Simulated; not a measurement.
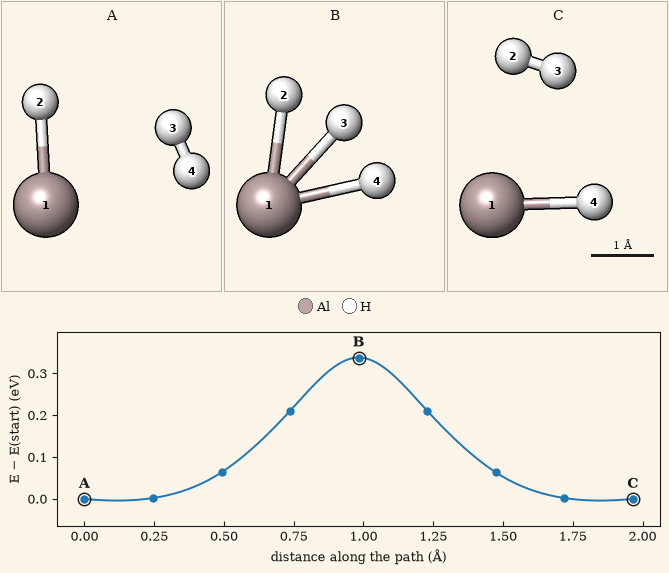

A nudged-elastic-band calculation for AlH3, made up of AlH and H2. Images are numbered from 0 (start) to 8 (end). Frames A to C are images 0, 4, 8. A ball-and-stick model, seen face on.

These are results of an electronic-structure code, RKS PBE0-D4/def2-SVP, not measurements. Set-up: 7 movable images; climbing image.

**What happens along the path, and what is the barrier?**

Breaking: Al1–H2 (1.66 → 1.80 at the top → 2.44 Å), H3–H4 (0.76 → 1.08 at the top → 2.20 Å). Forming: Al1–H4 (2.44 → 1.80 at the top → 1.67 Å), H2–H3 (2.20 → 1.08 at the top → 0.76 Å). The two ends have the same energy, and the highest point, image 4, lies 0.34 eV above the start. The band converged in 6 iterations. The largest component of the band force went from 2.4 to 0.022 eV/Å. The climbing image converged on the top of the path. Its curvatures weren't checked. The largest force component is 0.35 eV/Å at the start and 0.43 eV/Å at the end; unless such forces sit on atoms held in place, that end is no minimum, and the barrier measured from it can be far off.

Limits of the set-up: the start holds two separate molecules, 2.2 Å apart at their closest, whose relative position is a soft coordinate.

Cost: 13 s on 2 threads of Arm Neoverse V2, on a shared host.
